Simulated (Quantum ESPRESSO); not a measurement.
# Match the bands to the compounds

ZrS₂ and HfS₂ in single layers of one structure, both computed with PBE and spin–orbit coupling in Quantum ESPRESSO. They differ in one element alone, Zr and Hf, which stand in one column of the periodic table. Each panel has its zero at its own valence-band top.

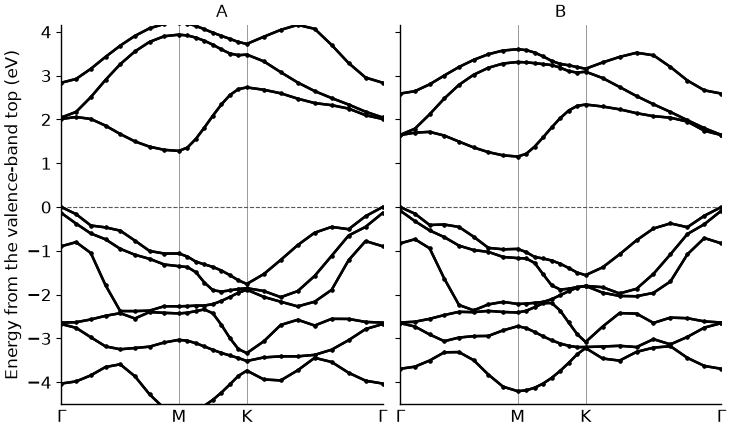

**Which panel shows which compound? The gap rises down the column in these runs.**

A is HfS₂ and B is ZrS₂.

| compound | a (Å) | gap on the path (eV) | kind | valence top | conduction bottom |
| --- | --- | --- | --- | --- | --- |
| ZrS₂ | 3.69 | 1.15 | indirect | Γ | M |
| HfS₂ | 3.65 | 1.28 | indirect | Γ | M |

Both gaps are indirect on this path. Spin–orbit coupling is included.

Wall times in the study that this comes from, which may hold more runs than are used here (Quantum ESPRESSO's pw.x, PBE, spin-orbit, 3 atoms), on shared hosts:

| run | formula | k-mesh | cutoff | hardware | wall time |
| --- | --- | --- | --- | --- | --- |
| SCF | ZrS2 | 9×9×1 | 58 Ry | 8 MPI ranks of Arm Neoverse V1 | 36 s |
| bands at fixed density | ZrS2 | – | 58 Ry | 8 MPI ranks of Arm Neoverse V1 | 25 s |
| SCF | HfS2 | 9×9×1 | 50 Ry | 8 MPI ranks of AMD EPYC 7R43 (Zen 3) | 62 s |
| bands at fixed density | HfS2 | – | 50 Ry | 8 MPI ranks of AMD EPYC 7R43 (Zen 3) | 28 s |

Each time is that of one step. Some steps read the files of earlier runs, which need not all be listed here.

[This study's Quantum ESPRESSO runs used version 7.5.]
